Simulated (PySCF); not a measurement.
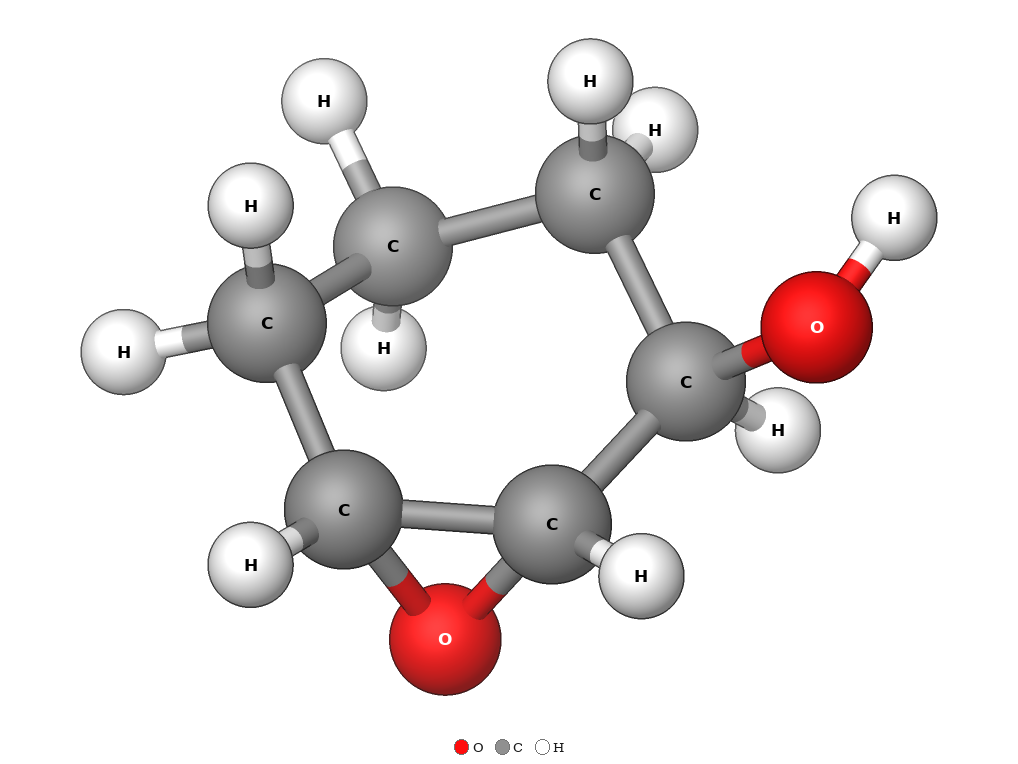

Every bond is drawn as one stick, whatever its order.

Geometry: a frame of a GFN2-xTB molecular-dynamics simulation, not a minimum.

Give the formula.

C₆H₁₀O₂, 18 atoms: 6 carbon, 10 hydrogen and 2 oxygen.

What is its SMILES?

O[C@@H]1CCC[C@H]2O[C@@H]12

Describe its rings.

Independent rings (smallest set): 1 of 3 members, 1 of 6 members.

How many bonds of each kind are drawn?

9 C–H, 6 C–C, 3 C–O, 1 O–H.

Run time: the PBE0/pcSseg-1 NMR shielding run behind this (18 atoms in its input) took 95 s (wall time) on one thread (processor not recorded).
